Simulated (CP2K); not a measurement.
# C3H4AlF (SMILES C#[C][Al]([CH3])[F]) at PBE/DZVP-MOLOPT-SR-GTH (core potential)

What is the energy change on altering one bond length of C3H4AlF at PBE/DZVP-MOLOPT-SR-GTH (core potential)? 

Program for the calculation: CP2K 2026.2.

## 1. The system as given

The species is C3H4AlF (9 atoms), meant as a singlet with charge 0. SMILES: `C#[C][Al]([CH3])[F]`. The shape is that of a PBE0-D4/def2-TZVP optimisation.

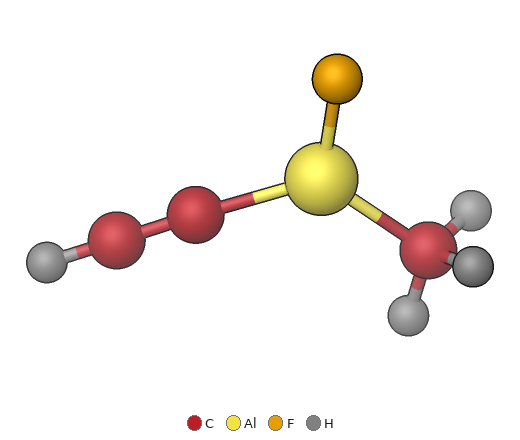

The structure, seen from a chosen angle (carbon red, aluminium yellow, fluorine amber, hydrogen grey).

## 2. A single-point energy at PBE/DZVP-MOLOPT-SR-GTH (core potential)

File qs.inp:

```
&GLOBAL
    PROJECT_NAME qs
    RUN_TYPE ENERGY
    PRINT_LEVEL MEDIUM
&END GLOBAL

&FORCE_EVAL
    METHOD QUICKSTEP
    &DFT
        BASIS_SET_FILE_NAME BASIS_MOLOPT
        POTENTIAL_FILE_NAME GTH_POTENTIALS
        CHARGE 0
        MULTIPLICITY 1
        &QS
            METHOD GPW
            EPS_DEFAULT 1.0E-10
        &END QS
        # plane-wave cutoff in Ry
        &MGRID
            CUTOFF 400
            REL_CUTOFF 50
            NGRIDS 4
        &END MGRID
        # cluster boundary conditions
        &POISSON
            PERIODIC NONE
            POISSON_SOLVER MULTIPOLE
        &END POISSON
        &SCF
            SCF_GUESS ATOMIC
            EPS_SCF 1.0E-06
            MAX_SCF 80
            ADDED_MOS 5
            &DIAGONALIZATION
                ALGORITHM STANDARD
            &END DIAGONALIZATION
            &MIXING
                METHOD BROYDEN_MIXING
                ALPHA 0.3
                NBUFFER 4
            &END MIXING
        &END SCF
        # exchange and correlation
        &XC
            &XC_FUNCTIONAL PBE
            &END XC_FUNCTIONAL
        &END XC
        &PRINT
            &MOMENTS
                PERIODIC F
                REFERENCE COM
                MAX_MOMENT 1
            &END MOMENTS
            &MO ON
                ENERGIES T
                OCCUPATION_NUMBERS T
                NDIGITS 6
                &EACH
                    QS_SCF 0
                &END EACH
                ADD_LAST NUMERIC
            &END MO
            &HIRSHFELD OFF
            &END HIRSHFELD
        &END PRINT
    &END DFT
    # structure
    &SUBSYS
        &CELL
            ABC [angstrom] 9.4 13.2 10.2
            PERIODIC NONE
        &END CELL
        &COORD
            C      0.214800     2.769900     0.344200
            C      0.305500     1.631300    -0.055000
            Al     0.406600    -0.178300    -0.626600
            C     -0.438400    -1.662200     0.274100
            F      1.286200    -0.460300    -1.993400
            H      0.139200     3.776200     0.690400
            H     -1.159600    -2.156900    -0.383600
            H      0.298900    -2.419800     0.555700
            H     -0.964600    -1.346100     1.177300
        &END COORD
        &TOPOLOGY
            &CENTER_COORDINATES
            &END CENTER_COORDINATES
        &END TOPOLOGY
        &KIND C
            BASIS_SET DZVP-MOLOPT-SR-GTH-q4
            POTENTIAL GTH-PBE-q4
        &END KIND
        &KIND Al
            BASIS_SET DZVP-MOLOPT-SR-GTH-q3
            POTENTIAL GTH-PBE-q3
        &END KIND
        &KIND F
            BASIS_SET DZVP-MOLOPT-SR-GTH-q7
            POTENTIAL GTH-PBE-q7
        &END KIND
        &KIND H
            BASIS_SET DZVP-MOLOPT-SR-GTH-q1
            POTENTIAL GTH-PBE-q1
        &END KIND
    &END SUBSYS
&END FORCE_EVAL
```

The run is started by

```console
$ OMP_NUM_THREADS=1 cp2k.psmp -i qs.inp > qs.out 2>&1
```

The log of the run (excerpt; [...] marks lines left out):

```text
CP2K| version string:                                       CP2K version 2026.2
[...]
 GLOBAL| Method name                                                        CP2K
[...]
 GLOBAL| Run type                                                         ENERGY
[...]
 DFT| Spin restricted Kohn-Sham (RKS) calculation                            RKS
 DFT| Multiplicity                                                             1
[...]
 DFT| Charge                                                                   0
[...]
 FUNCTIONAL| PBE:
 QS| Method:                                                                 GPW
[...]
 QS| Density cutoff [a.u.]:                                                200.0
[...]
 QS| Relative density cutoff [a.u.]:                                        25.0
[...]
                             - Atoms:                                          9
[...]
                             - Spherical basis functions:                     85
[...]
 Number of electrons:                                                         26
[...]
     1 NoMix/Diag. 0.30E+00    2.5     1.21960674       -44.7242530659 -4.47E+01
[...]
    26 Broy./Diag. 0.30E+00    3.8     0.00000085       -45.7332004804  4.86E-06
  *** SCF run converged in    26 steps ***
[...]
  Overlap energy of the core charge distribution:               0.00001390681736
  Self energy of the core charge distribution:               -115.60124817361361
  Core Hamiltonian energy:                                     33.75874549438556
  Hartree energy:                                              48.17090696801330
  Exchange-correlation energy:                                -12.06161867600673
  Total energy:                                               -45.73320048040412
[...]
                     Mulliken Population Analysis
 #  Atom  Element  Kind  Atomic population                           Net charge
       1     C        1          3.948845                              0.051155
       2     C        1          4.096243                             -0.096243
       3     Al       2          2.358836                              0.641164
       4     C        1          4.420546                             -0.420546
       5     F        3          7.421901                             -0.421901
       6     H        4          0.970165                              0.029835
       7     H        4          0.927826                              0.072174
       8     H        4          0.927949                              0.072051
       9     H        4          0.927688                              0.072312
 # Total charge                             26.000000                  0.000000
[...]
  Dipole moment [Debye]
    X= -0.1085977E+01 Y=  0.3080487E+00 Z=  0.1669761E+01  Total=      2.0155247
 ENERGY| Total FORCE_EVAL ( QS ) energy [hartree]            -45.733200480404122
[...]
```

Run time: 93 s. Hardware: 1 thread of Intel Xeon at 2.70GHz, shared host; peak memory 1.5 GiB.

## 3. The distorted shape

File molecule.xyz:

```xyz
9

C     -0.375022     3.375962     0.118927
C     -0.284322     2.237362    -0.280273
Al    -0.183222     0.427762    -0.851873
C     -1.028222    -1.056138     0.048827
F      0.696378     0.145762    -2.218673
H     -0.450622     4.382262     0.465127
H     -1.749422    -1.550838    -0.608873
H      0.298900    -2.419800     0.555700
H     -1.554422    -0.740038     0.952027
```

File molecule.inp:

```
&GLOBAL
 PROJECT_NAME molecule
 RUN_TYPE ENERGY
 PRINT_LEVEL MEDIUM
&END

&FORCE_EVAL
 METHOD QUICKSTEP
 &DFT
  BASIS_SET_FILE_NAME BASIS_MOLOPT
  POTENTIAL_FILE_NAME GTH_POTENTIALS
  &QS
   METHOD GPW
   EPS_DEFAULT 1.0E-10
  &END
  &MGRID
   CUTOFF 400
   REL_CUTOFF 50
   NGRIDS 4
  &END
  ! cluster boundary conditions
  &POISSON
   PERIODIC NONE
   POISSON_SOLVER MULTIPOLE
  &END
  &SCF
   SCF_GUESS ATOMIC
   EPS_SCF 1.0E-06
   MAX_SCF 100
   ADDED_MOS 3
   &DIAGONALIZATION
    ALGORITHM STANDARD
   &END
   &MIXING
    METHOD BROYDEN_MIXING
    ALPHA 0.3
    NBUFFER 8
   &END
  &END
  ! exchange and correlation
  &XC
   &XC_FUNCTIONAL PBE
   &END
  &END
  ! extra output
  &PRINT
   &MOMENTS
    PERIODIC F
    REFERENCE COM
    MAX_MOMENT 1
   &END
   &MO ON
    ENERGIES T
    OCCUPATION_NUMBERS T
    NDIGITS 6
    &EACH
     QS_SCF 0
    &END
    ADD_LAST NUMERIC
   &END
   &HIRSHFELD OFF
   &END
  &END
 &END
 ! structure
 &SUBSYS
  &CELL
   ABC 9.4 13.8 10.2
   PERIODIC NONE
  &END
  &TOPOLOGY
   COORD_FILE_NAME molecule.xyz
   COORD_FILE_FORMAT XYZ
   &CENTER_COORDINATES
   &END
  &END
  &KIND C
   BASIS_SET DZVP-MOLOPT-SR-GTH-q4
   POTENTIAL GTH-PBE-q4
  &END
  &KIND Al
   BASIS_SET DZVP-MOLOPT-SR-GTH-q3
   POTENTIAL GTH-PBE-q3
  &END
  &KIND F
   BASIS_SET DZVP-MOLOPT-SR-GTH-q7
   POTENTIAL GTH-PBE-q7
  &END
  &KIND H
   BASIS_SET DZVP-MOLOPT-SR-GTH-q1
   POTENTIAL GTH-PBE-q1
  &END
 &END
&END
```

The run is started by

```console
$ OMP_NUM_THREADS=1 cp2k.psmp molecule.inp > molecule.out
```

The log of the run (excerpt; [...] marks lines left out):

```text
CP2K| version string:                                       CP2K version 2026.2
[...]
 GLOBAL| Method name                                                        CP2K
[...]
 GLOBAL| Run type                                                         ENERGY
[...]
 DFT| Spin restricted Kohn-Sham (RKS) calculation                            RKS
 DFT| Multiplicity                                                             1
[...]
 DFT| Charge                                                                   0
[...]
 FUNCTIONAL| PBE:
 QS| Method:                                                                 GPW
[...]
 QS| Density cutoff [a.u.]:                                                200.0
[...]
 QS| Relative density cutoff [a.u.]:                                        25.0
[...]
                             - Atoms:                                          9
[...]
                             - Spherical basis functions:                     85
[...]
 Number of electrons:                                                         26
[...]
     1 NoMix/Diag. 0.30E+00    3.0     1.21293115       -44.6103322878 -4.46E+01
[...]
    21 Broy./Diag. 0.30E+00    4.8     0.00000093       -45.5999833363 -6.69E-06
  *** SCF run converged in    21 steps ***
[...]
  Overlap energy of the core charge distribution:               0.00001362595536
  Self energy of the core charge distribution:               -115.60124817361361
  Core Hamiltonian energy:                                     33.49342549728215
  Hartree energy:                                              48.43210575597735
  Exchange-correlation energy:                                -11.92428004191228
  Total energy:                                               -45.59998333631101
[...]
  Dipole moment [Debye]
    X= -0.1046315E+01 Y=  0.3608488E-01 Z=  0.1806426E+01  Total=      2.0878825
 ENERGY| Total FORCE_EVAL ( QS ) energy [hartree]            -45.599983336311013
[...]
```

Run time: 94 s. Hardware: 1 thread of Intel Xeon at 2.70GHz, shared host; peak memory 1.9 GiB.

## 4. What came out

Level: PBE/DZVP-MOLOPT-SR-GTH (core potential).

| quantity | value |
| --- | --- |
| first shape: total energy | -45.73320 Eh |
| first shape: dipole moment | 2.02 D |
| first shape: HOMO energy | -6.94 eV |
| first shape: LUMO energy | -1.85 eV |
| first shape: HOMO–LUMO gap | 5.09 eV |
| distorted shape: total energy | -45.59998 Eh |
| distorted shape: dipole moment | 2.09 D |
| distorted shape: HOMO energy | -6.72 eV |
| distorted shape: LUMO energy | -2.56 eV |
| distorted shape: HOMO–LUMO gap | 4.16 eV |
| energy change with the C4–H8 bond stretched from 1.094 to 1.969 Å | 3.625 eV |

With the C4–H8 bond stretched from 1.094 to 1.969 Å the energy rises by 3.63 eV (84 kcal/mol). The first shape isn't relaxed at this level, so the change isn't measured from a minimum.
